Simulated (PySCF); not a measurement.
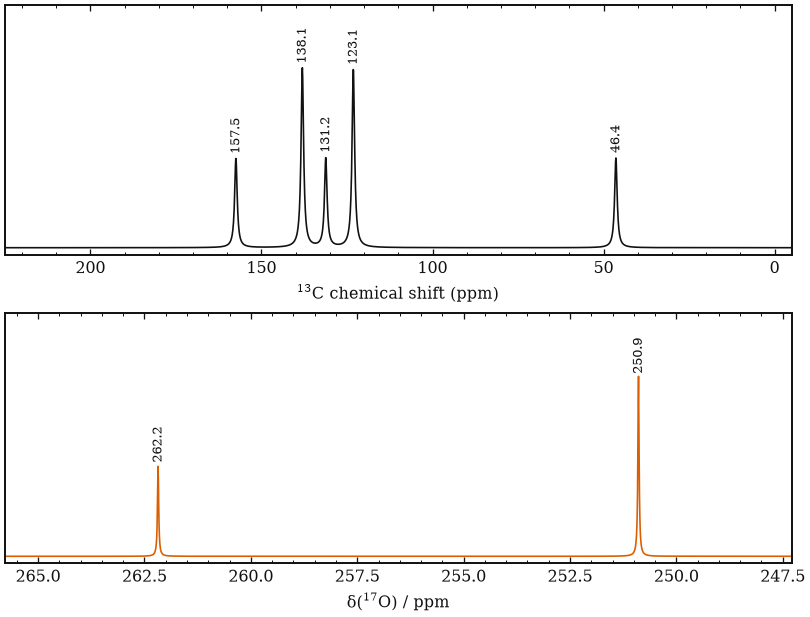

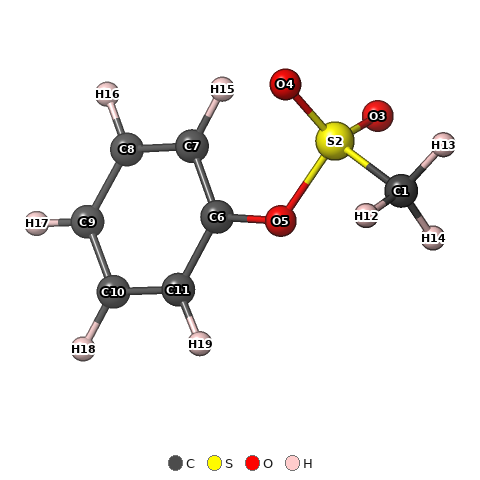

Spectrum and numbered structure of C₇H₈O₃S, SMILES CS(=O)(=O)Oc1ccccc1. GIAO shifts, ωB97X-D/pcSseg-1 (IEF-PCM chloroform) in PySCF 2.14.0, at a PBE0-D3(BJ)/def2-SVP geometry (no frequency check), against TMS for ¹³C and H₂O for ¹⁷O computed at the same level (¹⁷O: a single water molecule, while the usual scale starts at liquid water and gives values some tens of ppm lower). fully decoupled, line heights follow the number of nuclei, widths are arbitrary (no quadrupolar broadening); values of one conformer, averaged over nuclei that symmetry or rotation about single bonds exchange, these motions taken as fast; other conformers aren't averaged in.

**Which ¹³C nuclei are the least shielded, and which the most?**

Least shielded: C6 at 157.5 ppm. Most shielded: C1 at 46.4 ppm.

**Which atoms give which ¹⁷O line?**

```
δ (ppm)  nuclei   atoms
  262.2       1      O5
  250.9       2  O3, O4
```

Time and hardware: the wB97X-D/pcSseg-1 NMR shielding run behind this (19 atoms in its input) needed 3.5 min of wall time on one thread (processor not recorded).
